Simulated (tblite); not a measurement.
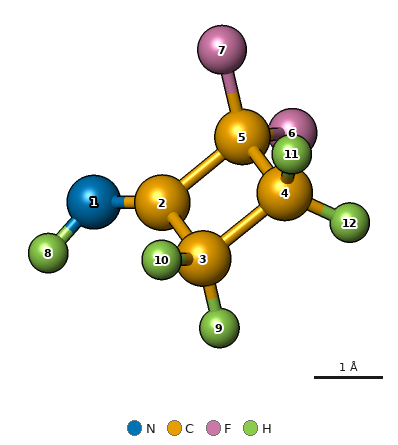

**Figure 1.** The input geometry (ball-and-stick view, seen at a tilt; atoms are numbered from 1 in the order of the input). Bond lengths as drawn: C–C 1.52 to 1.54 Å, C–F 1.36 Å, C–H 1.09 Å, C–N 1.24 Å and H–N 1.02 Å.

**C4H5F2N: molecular dynamics (part 1 of 2)**

System: C4H5F2N.
Method: GFN2-xTB Langevin dynamics, gas phase (tblite 0.8.0).

### The input
```
{"job": {"kind": "md", "xc": "GFN2-xTB", "basis": "xTB", "temperature": 600, "steps": 2000, "every": 50}, "charge": 0, "multiplicity": 1}
N      1.567858     1.118455    -0.982656
C      0.685849     0.445295    -0.422889
C      0.422209    -0.992042    -0.014748
C     -0.939685    -0.560885     0.564310
C     -0.657882     0.890986     0.144420
F     -0.597791     1.783737     1.162550
F     -1.530561     1.410852    -0.752979
H      2.396999     0.612622    -1.286932
H      1.134380    -1.376200     0.713898
H      0.370488    -1.681393    -0.856022
H     -1.809341    -0.979366     0.064357
H     -1.041325    -0.672748     1.640663
```

The first line tells a small driver script what to run in tblite; the rest is the geometry in Å.

Hardware: 1 CPU thread, shared host.

Run as:
```bash
OMP_NUM_THREADS=1 python <driver script> task.json out
```

### Output
```
t/fs     T/K      E/eV
    0.0   523.0   -638.30693
   25.0   284.7   -637.65049
   50.0   486.3   -637.82474
   75.0   420.1   -637.75367
  100.0   434.3   -637.94661
  125.0   479.4   -637.85399
  150.0   426.8   -637.76503
  175.0   449.1   -637.60242
  200.0   474.7   -637.83316
  225.0   379.9   -637.44293
  250.0   369.3   -637.71927
  275.0   351.4   -637.66172
  300.0   367.2   -637.58534
  325.0   490.0   -637.68200
  350.0   481.1   -637.57451
  375.0   363.4   -637.61522
  400.0   430.4   -637.33717
  425.0   670.9   -637.40613
  450.0  1029.1   -637.49908
  475.0   731.1   -636.98578
  500.0   754.6   -637.37528
  525.0   541.0   -637.26198
  550.0   552.3   -637.43866
  575.0   540.5   -637.42813
  600.0   715.2   -637.42880
  625.0   673.9   -637.43243
  650.0   605.0   -637.34484
  675.0   510.5   -637.46386
  700.0   525.6   -637.61205
  725.0   624.7   -637.60953
  750.0   421.4   -637.54139
  775.0   531.8   -637.59479
  800.0   511.1   -637.55776
  825.0   681.9   -637.86467
  850.0   501.7   -637.58953
  875.0   567.5   -637.81680
  900.0   362.1   -637.65069
  925.0   589.3   -637.68222
  950.0   513.7   -637.57102
  975.0   374.9   -637.54820
 1000.0   458.7   -637.79690
```

### Trajectory as extended XYZ (Å, eV, eV/Å), 38 of the 41 frames kept, from step=0 to step=40
```
12
Properties=species:S:1:pos:R:3:forces:R:3 step=0 time_fs=0.0 energy=-638.30693 temperature=523.0
N     1.5679    1.1185   -0.9827    0.0039  -0.0020  -0.0006
C     0.6858    0.4453   -0.4229   -0.0022   0.0038   0.0028
C     0.4222   -0.9920   -0.0147   -0.0029   0.0042  -0.0002
C    -0.9397   -0.5609    0.5643   -0.0016   0.0011   0.0011
C    -0.6579    0.8910    0.1444   -0.0029  -0.0032   0.0019
F    -0.5978    1.7837    1.1626    0.0003  -0.0012  -0.0032
F    -1.5306    1.4109   -0.7530    0.0027  -0.0004   0.0019
H     2.3970    0.6126   -1.2869    0.0053   0.0009  -0.0040
H     1.1344   -1.3762    0.7139   -0.0018   0.0014  -0.0020
H     0.3705   -1.6814   -0.8560   -0.0009   0.0006   0.0017
H    -1.8093   -0.9794    0.0644    0.0025  -0.0028   0.0035
H    -1.0413   -0.6727    1.6407   -0.0024  -0.0024  -0.0029
12
Properties=species:S:1:pos:R:3:forces:R:3 step=1 time_fs=25.0 energy=-637.65049 temperature=284.7
N     1.5868    1.1921   -0.8732    0.4778  -0.6352   0.0819
C     0.6401    0.5137   -0.4273    0.2993  -0.3213  -0.1551
C     0.3510   -0.9167   -0.0016    0.3887  -0.0631  -1.9949
C    -0.9568   -0.5031    0.5790   -2.9424  -0.6384  -0.5702
C    -0.7206    0.9588    0.0944    1.3592  -2.2520   0.9086
F    -0.4568    1.7516    1.1598   -1.1032   1.2176  -0.1357
F    -1.6046    1.2903   -0.8215   -0.8550   1.5346  -0.1749
H     2.4668    0.6534   -1.0093   -0.6269   0.4566  -0.0698
H     0.9800   -1.3133    0.7199    1.5191  -0.6294   1.3117
H     0.3825   -1.6069   -0.8500   -0.3286   0.0595  -0.0399
H    -1.9632   -0.9671    0.1427    2.0717   0.8759   0.6784
H    -0.9679   -0.6726    1.6488   -0.2596   0.3952   0.1599
12
Properties=species:S:1:pos:R:3:forces:R:3 step=2 time_fs=50.0 energy=-637.82474 temperature=486.3
N     1.6003    1.2169   -0.8200   -1.0569   0.2370  -0.4119
C     0.6487    0.5333   -0.4039   -0.3071  -0.8849   0.9009
C     0.3900   -0.9417    0.0978    1.5301   1.4341   0.4122
C    -0.9965   -0.5044    0.6081   -1.0999  -0.4757  -0.6630
C    -0.7589    0.9689    0.1434    1.1936  -1.3169  -0.1889
F    -0.6419    1.9232    1.0508    0.0784   0.5863   1.2713
F    -1.6935    1.4383   -0.6878   -0.2960  -0.0288  -0.8194
H     2.4447    0.7894   -1.1690    0.1988  -0.3152   0.3645
H     1.1976   -1.3124    0.8007   -1.0884   0.5762  -0.4551
H     0.4298   -1.5737   -0.7646   -0.4014  -0.6489  -0.2997
H    -1.7393   -0.9567   -0.1317    0.4735   0.6022   1.2149
H    -1.3563   -0.6761    1.6700    0.7753   0.2346  -1.3258
12
Properties=species:S:1:pos:R:3:forces:R:3 step=3 time_fs=75.0 energy=-637.75367 temperature=420.1
N     1.4684    1.1862   -0.8817   -0.2138   0.5091   0.2330
C     0.5367    0.5821   -0.3017    1.7160   0.2389  -1.7136
C     0.3726   -0.8442    0.1172    0.4405  -0.0255   1.8809
C    -1.0897   -0.4289    0.5795    1.6097   0.3923   0.3346
C    -0.8118    1.0392    0.1443   -0.6077  -0.2404   1.3056
F    -0.8006    2.0125    1.1284    0.4815  -0.7297   0.2100
F    -1.7785    1.5196   -0.6296   -0.2039   0.1477  -1.4738
H     2.3334    0.6720   -1.0558   -0.3047  -0.0601   0.0074
H     1.0617   -0.9860    1.0641   -1.1838  -0.1509  -1.6867
H     0.6449   -1.6241   -0.6573   -0.8100   0.8621   1.0192
H    -1.8960   -0.8448    0.0314   -0.6379  -0.4439  -0.2369
H    -1.2008   -0.4365    1.6553   -0.2860  -0.4997   0.1203
12
Properties=species:S:1:pos:R:3:forces:R:3 step=4 time_fs=100.0 energy=-637.94661 temperature=434.3
N     1.2899    1.3035   -1.0020    0.9546   0.9808  -0.5304
C     0.4555    0.6893   -0.3462   -0.3549  -1.2808   1.0313
C     0.2421   -0.7173    0.2358   -0.4034  -0.8470  -1.4497
C    -1.1850   -0.3087    0.6766    1.3232  -0.3354  -1.0419
C    -0.8983    1.0949    0.2257   -0.7531   1.2904  -0.3925
F    -0.8475    2.0139    1.2400   -0.1204  -0.1267  -0.7490
F    -1.8552    1.5035   -0.7106    0.8216   0.3164   0.8129
H     2.2121    0.9168   -1.2474   -0.7427  -0.1776   0.1626
H     0.8614   -1.0683    1.0265    0.7055   0.0366   0.4675
H     0.2335   -1.5130   -0.5819    0.1449   0.8841   0.9322
H    -1.8307   -0.6918   -0.0769   -1.1538  -0.6203   0.0843
H    -1.4400   -0.4668    1.6913   -0.4213  -0.1205   0.6726
12
Properties=species:S:1:pos:R:3:forces:R:3 step=5 time_fs=125.0 energy=-637.85399 temperature=479.4
N     1.0161    1.3605   -1.0731    0.8339  -0.4986  -0.6323
C     0.3018    0.6952   -0.3079    0.1460  -0.6037  -0.6808
C     0.0985   -0.6852    0.2629   -0.4509  -1.0858  -1.5714
C    -1.2678   -0.2850    0.7929   -0.8004  -0.5505  -1.3373
C    -1.0212    1.0866    0.2388   -0.4470   2.4693  -0.0593
F    -0.8732    2.0326    1.2513   -0.6608  -0.2129  -0.6423
F    -1.8446    1.6109   -0.7361    0.1039  -0.2325   0.9821
H     1.8116    0.8680   -1.5249   -0.4020   0.3886   0.5353
H     0.7445   -0.9608    1.0072    1.8894  -0.2990   2.0452
H     0.1217   -1.5695   -0.3929   -0.1680   0.5069  -0.4233
H    -2.1111   -0.8489    0.3362    0.4270   0.5526   0.5986
H    -1.2858   -0.1736    1.8413   -0.4711  -0.4344   1.1857
12
Properties=species:S:1:pos:R:3:forces:R:3 step=6 time_fs=150.0 energy=-637.76503 temperature=426.8
N     0.8955    1.2184   -1.1960   -1.1924  -0.3960   1.1442
C     0.1433    0.6159   -0.3622    3.4986   0.9272  -1.7591
C     0.1105   -0.7301    0.2871   -0.0533  -0.3732   0.4450
C    -1.2711   -0.3316    0.8800    0.8951   1.5135   0.6609
C    -1.0806    1.1128    0.2713   -0.5249   1.0491   1.1769
F    -0.9465    2.1527    1.2214    0.3721  -1.2689  -0.2901
F    -1.9355    1.7166   -0.5715   -0.7384  -0.7350  -0.3088
H     1.7356    0.7627   -1.5349   -0.1220  -0.2966   0.0567
H     0.9250   -1.0421    0.9726   -0.4892   0.9297   0.2307
H     0.1826   -1.5550   -0.3917   -0.6544  -0.4312  -0.8796
H    -2.1554   -0.7689    0.4599   -0.2031  -0.5294   0.3174
H    -1.1652   -0.2287    1.9856   -0.7882  -0.3891  -0.7944
12
Properties=species:S:1:pos:R:3:forces:R:3 step=8 time_fs=200.0 energy=-637.83316 temperature=474.7
N     0.7659    1.1152   -1.2475   -0.5856   1.1015   0.3084
C     0.0659    0.6578   -0.3334    0.2170  -0.3772   0.2781
C     0.0321   -0.5789    0.5563    1.1429  -0.7641  -1.0769
C    -1.3693   -0.1428    1.0079    0.4546  -1.4391  -0.4924
C    -1.1628    1.2170    0.4007    0.4325  -0.2266  -0.9126
F    -0.8706    2.2163    1.2910   -0.4790  -0.2978  -0.6348
F    -2.1694    1.5464   -0.4292   -0.3246   0.9425   0.1062
H     1.6087    0.6404   -1.4730    0.5816  -0.7476  -0.4717
H     0.8904   -0.4600    1.2101   -0.3090   0.3703   1.0126
H     0.2938   -1.6068    0.1650   -1.0330   0.9707  -0.2267
H    -2.1893   -0.7205    0.5511    0.3874   0.3703   0.0021
H    -1.4606   -0.1683    2.0379   -0.4850   0.0970   2.1079
12
Properties=species:S:1:pos:R:3:forces:R:3 step=9 time_fs=225.0 energy=-637.44293 temperature=379.9
N     0.7242    1.1116   -1.2433   -1.3520  -1.0078   1.1825
C     0.0611    0.6225   -0.2800    0.9143  -0.9383  -1.1862
C     0.0546   -0.6005    0.7818    2.2018   1.4846  -1.9793
C    -1.3052   -0.1733    1.1601   -1.4047  -0.7192  -0.0316
C    -1.2674    1.1347    0.3455    2.0346  -0.6678   0.0410
F    -0.9092    2.1762    1.1199    0.0132   0.6988   1.0828
F    -2.2327    1.6440   -0.4022   -0.7448  -0.5632  -0.5530
H     1.5139    0.6298   -1.6868   -0.2073   0.1014   0.7529
H     0.8991   -0.5073    1.4613   -0.1990   0.8322   0.5507
H     0.2116   -1.6161    0.4955   -0.3723  -0.6482  -1.1161
H    -2.0084   -0.9821    0.9778   -0.5486   0.4076  -0.8951
H    -1.3822   -0.0769    2.1895   -0.3352   1.0201   2.1514
12
Properties=species:S:1:pos:R:3:forces:R:3 step=10 time_fs=250.0 energy=-637.71927 temperature=369.3
N     0.7320    1.0427   -1.1254    0.7685   2.0152  -2.3892
C     0.0133    0.5684   -0.2797   -0.5887  -0.6714   2.1866
C     0.1505   -0.5025    0.7672   -0.5203   0.7968   1.4774
C    -1.3315   -0.1062    1.2141    0.5580  -2.2756   2.1596
C    -1.2459    1.1325    0.3612    0.9124  -1.0164   0.0895
F    -0.8978    2.1997    1.0866    0.1174   1.0851   0.6009
F    -2.2709    1.4811   -0.3725   -1.3174   0.3234  -0.8227
H     1.6462    0.6848   -1.2628    0.8429  -0.6647  -0.2730
H     0.8288   -0.1885    1.6083   -0.3552  -0.0392  -0.8265
H     0.5481   -1.4569    0.4398   -0.7753  -0.2957  -0.0291
H    -2.1111   -0.8367    0.9845    0.1344   0.2337  -0.5996
H    -1.4285   -0.0246    2.3582    0.2235   0.5088  -1.5741
12
Properties=species:S:1:pos:R:3:forces:R:3 step=11 time_fs=275.0 energy=-637.66172 temperature=351.4
N     0.7411    1.0864   -1.1744    0.1279  -1.4440   1.1157
C     0.1227    0.5693   -0.1978   -0.1823   0.8879  -0.2692
C     0.1367   -0.5298    0.8766   -0.3316   0.1277   1.5691
C    -1.3588   -0.1505    1.3155    0.8886  -0.1888  -0.5963
C    -1.1950    1.1209    0.4236   -1.2347   0.3076   0.2357
F    -0.9568    2.2596    1.1786   -0.3706  -0.8493  -0.8387
F    -2.3400    1.4020   -0.3971    1.8958  -0.2484   1.1498
H     1.6555    0.6693   -1.5003   -1.2076   0.3261   0.6384
H     0.8583   -0.3841    1.7514   -0.6785   0.0408  -1.3698
H     0.2149   -1.5695    0.5387    0.1605   0.3611  -0.0796
H    -2.0237   -0.8665    0.8575   -0.2990  -0.0342  -0.6241
H    -1.7671   -0.1406    2.3682    1.2314   0.7135  -0.9310
12
Properties=species:S:1:pos:R:3:forces:R:3 step=12 time_fs=300.0 energy=-637.58534 temperature=367.2
N     0.6289    0.9926   -1.1383   -1.1207   0.5339  -0.0086
C     0.0031    0.6658   -0.1042    3.1349  -1.3147  -2.2529
C     0.1843   -0.5033    0.8194   -0.9516  -0.7099   0.8489
C    -1.2819   -0.2653    1.2508   -0.1294   0.3213  -1.5762
C    -1.2280    1.0954    0.4442   -2.9110   0.0405   1.8782
F    -1.1009    2.2171    1.2090    0.0348  -0.0952   0.6383
F    -2.3283    1.3731   -0.2769   -0.0389  -0.1251  -0.8080
H     1.3021    0.2981   -1.3461    1.3794  -0.3922  -0.4801
H     0.7577   -0.2839    1.7037    0.8098   0.1837   0.0383
H     0.4455   -1.5231    0.4876   -0.0858   0.6912  -0.3103
H    -2.0160   -1.0477    1.0387    0.0892   0.5190  -0.6142
H    -1.3870   -0.0100    2.2374   -0.2109   0.3474   2.6467
12
Properties=species:S:1:pos:R:3:forces:R:3 step=13 time_fs=325.0 energy=-637.68200 temperature=490.0
N     0.5115    0.9812   -1.2047    3.9233   1.0790  -3.7331
C     0.0097    0.6128   -0.1877   -2.8785  -0.8241   3.5440
C     0.0888   -0.5528    0.7360   -0.1850   0.4002   1.0216
C    -1.2816   -0.2181    1.3563   -0.2028  -0.5603  -1.7239
C    -1.2699    1.0914    0.5344   -1.6803  -0.8144  -1.5825
F    -1.2553    2.1960    1.2518    0.2247   0.6436   0.2649
F    -2.3804    1.2518   -0.3751    1.1857  -0.2141   1.1616
H     1.4461    0.4901   -1.4276   -1.6972   0.6147  -0.0746
H     0.8896   -0.4390    1.4041    1.2639  -0.1185   0.9578
H     0.0972   -1.4875    0.2495    0.3111  -1.0800  -0.5043
H    -1.9130   -1.0051    0.9314   -0.6913   0.5917   0.0740
H    -1.5067   -0.1567    2.3975    0.4264   0.2822   0.5945
12
Properties=species:S:1:pos:R:3:forces:R:3 step=14 time_fs=350.0 energy=-637.57451 temperature=481.1
N     0.4597    1.1316   -1.1704   -1.6877  -0.6495   2.7900
C     0.0272    0.5708   -0.1151   -1.0858   0.8649  -0.9059
C    -0.0226   -0.6729    0.8298   -0.2503   1.8318   0.4026
C    -1.4513   -0.2628    1.2946    0.7318  -0.5798   1.1682
C    -1.3360    1.0069    0.5256   -0.9656   1.1400  -1.9611
F    -1.4018    2.1570    1.2734   -0.0965  -0.8145  -0.8534
F    -2.3477    1.0766   -0.5149    1.2962   0.3969   1.5215
H     1.1878    0.7645   -1.7153    1.2621  -0.7731  -0.5009
H     0.5449   -0.4674    1.7460    0.7861  -0.6436  -0.8012
H     0.0425   -1.6141    0.3533    0.5375  -0.8140  -0.1601
H    -2.2313   -0.9780    1.0481   -0.1330   0.4035  -0.1152
H    -1.4435   -0.0251    2.3813   -0.3948  -0.3625  -0.5845
12
Properties=species:S:1:pos:R:3:forces:R:3 step=15 time_fs=375.0 energy=-637.61522 temperature=363.4
N     0.4464    1.1034   -0.9541    0.6680  -0.9782   0.6355
C    -0.1354    0.5555    0.0334    2.9219   2.2954  -3.1514
C     0.0174   -0.6474    0.8383   -1.4353  -1.0728   0.5108
C    -1.4729   -0.3135    1.3138    1.4271  -1.1738   1.9840
C    -1.4771    0.9217    0.4876    1.4254   1.6586   1.7557
F    -1.4894    2.1446    1.1698   -0.4363  -0.6905  -0.1712
F    -2.2974    0.9990   -0.4970   -2.4414   0.3549  -1.6410
H     1.3577    0.6745   -1.2565   -0.9605   0.4203   0.4190
H     0.8486   -0.7059    1.5723   -0.7816  -0.1369  -0.5810
H    -0.0568   -1.4725    0.0974    0.6704  -0.0542   0.8478
H    -2.1621   -1.0222    0.9611   -0.9851  -0.9486  -0.4050
H    -1.5760   -0.2292    2.3996   -0.0725   0.3258  -0.2031
12
Properties=species:S:1:pos:R:3:forces:R:3 step=16 time_fs=400.0 energy=-637.33717 temperature=430.4
N     0.7685    1.1179   -0.7995    1.0152   1.7930  -2.1059
C     0.0230    0.5466   -0.0592   -3.3094  -3.3779   3.5045
C     0.0302   -0.8201    0.8894   -1.0940   1.4193  -1.9453
C    -1.3506   -0.4025    1.4832   -0.4264   1.1874  -1.7786
C    -1.4247    0.8858    0.4754    0.3028   0.2831   1.7635
F    -1.7381    2.1067    1.1327    1.1708  -1.1653  -0.2069
F    -2.3640    0.9495   -0.4846    0.1775  -1.0277  -0.1856
H     1.5777    0.6581   -1.1648    0.6769  -0.1815   0.0724
H     0.8897   -0.5568    1.4980   -0.1470  -0.8846   0.3810
H    -0.0022   -1.8276    0.3812    0.5007   1.3242   0.5636
H    -2.2731   -1.0184    1.4139    0.9478  -0.0240  -0.5409
H    -1.3007   -0.1474    2.5201    0.1851   0.6542   0.4782
12
Properties=species:S:1:pos:R:3:forces:R:3 step=17 time_fs=425.0 energy=-637.40613 temperature=670.9
N     0.9135    1.0220   -0.5943   -0.7857  -1.6006   2.2300
C    -0.0035    0.4354    0.1088    2.7330   2.7258  -2.2938
C    -0.1522   -0.8551    0.8534   -1.4783   1.5217  -0.9747
C    -1.4359   -0.2554    1.4601   -0.9660   0.0590  -0.5674
C    -1.4027    0.9306    0.4499   -0.9964  -1.8208   1.1160
F    -1.8326    2.0032    1.1684    0.7143   0.8559  -1.1624
F    -2.3212    0.7029   -0.5513    0.4536   0.5535   0.1849
H     1.8702    0.5570   -0.5332   -1.5159   0.4052  -0.4035
H     0.6737   -1.0142    1.4664    0.9911  -0.7992   1.1403
H    -0.3211   -1.5661    0.0863   -0.0834  -1.2201  -0.2962
H    -2.4804   -0.6385    1.4105    1.1053  -0.7255   0.3040
H    -1.2062    0.1577    2.4193   -0.1716   0.0452   0.7228
12
Properties=species:S:1:pos:R:3:forces:R:3 step=18 time_fs=450.0 energy=-637.49908 temperature=1029.1
N     0.9726    1.0359   -0.2996   -2.0544   1.1564  -0.3233
C    -0.0392    0.4901    0.2017    0.3683   1.5018   0.3175
C    -0.2671   -0.8230    0.7686    0.8333  -2.4491   0.1872
C    -1.4381   -0.3791    1.6115   -1.4475   1.1011  -0.3701
C    -1.5144    0.8221    0.5881    1.4730  -0.3602  -0.6847
F    -1.8145    2.0718    0.9330   -0.6229  -0.1229   0.0468
F    -2.2239    0.4348   -0.5543   -0.1522   0.7007   0.9747
H     1.6362    0.3691   -0.5950    1.4006  -0.7105   0.1352
H     0.5943   -1.3985    1.1336   -0.3316   0.1789   0.2266
H    -0.6823   -1.3283   -0.0942   -0.1352  -0.9676  -0.1277
H    -2.3150   -1.0530    1.5159    0.4177   0.4967   0.4204
H    -1.3186    0.0133    2.6448    0.2509  -0.5253  -0.8025
12
Properties=species:S:1:pos:R:3:forces:R:3 step=19 time_fs=475.0 energy=-636.98578 temperature=731.1
N     0.8635    1.2028    0.0020    4.6519   0.6010  -0.8118
C     0.0666    0.3421    0.2770   -2.9129  -0.4244   1.2242
C    -0.2200   -1.0727    0.7246    0.2713  -1.5001   2.0621
C    -1.3695   -0.4561    1.5439    0.1510   0.1555   1.9449
C    -1.4345    0.7104    0.6392    1.7493   0.9605  -1.4912
F    -1.8130    2.0222    0.7927    0.4742  -0.6127   1.2435
F    -2.1659    0.3777   -0.3898   -1.8520  -0.8210  -2.4860
H     1.8998    0.8645   -0.0664   -1.7659   0.7859  -0.0417
H     0.3053   -1.6747    1.5807    0.4270   1.0263  -2.1217
H    -0.4200   -1.7578   -0.1313   -0.2587   0.6240   0.7519
H    -2.2326   -1.0123    1.8062   -1.0683  -0.4698  -0.2543
H    -0.9660   -0.0716    2.4937    0.1332  -0.3250  -0.0199
12
Properties=species:S:1:pos:R:3:forces:R:3 step=21 time_fs=525.0 energy=-637.26198 temperature=541.0
N     1.0493    1.0445    0.4994    1.3270  -0.2467  -0.5505
C     0.0901    0.2689    0.3408   -0.7527  -0.5904  -0.9346
C    -0.0315   -1.1484    0.7843   -0.5045  -0.4717   1.6752
C    -1.3506   -0.7381    1.5245   -1.1019   1.2253  -2.4817
C    -1.4012    0.5218    0.4164   -0.0172  -0.9487   3.1948
F    -1.7219    1.6955    1.0592   -0.2449  -0.2933  -0.8955
F    -2.2985    0.2416   -0.5332    0.4931   0.4863  -0.2597
H     1.9617    0.5057    0.6001   -1.1631   0.9486   0.0873
H     0.8247   -1.3428    1.4065    0.3540  -0.2198   0.8692
H    -0.1226   -2.0589    0.2482   -0.4321  -0.2183  -1.3497
H    -2.3471   -1.3018    1.5281    1.7906   0.3231  -0.2393
H    -1.2075   -0.2413    2.4512    0.2517   0.0054   0.8845
```

The tblite run behind this (12 atoms in its input) needed 6.6 s of wall time on one thread of Intel Xeon Platinum 8581C, with a peak memory of 0.18 GiB. The machine was shared with other jobs.
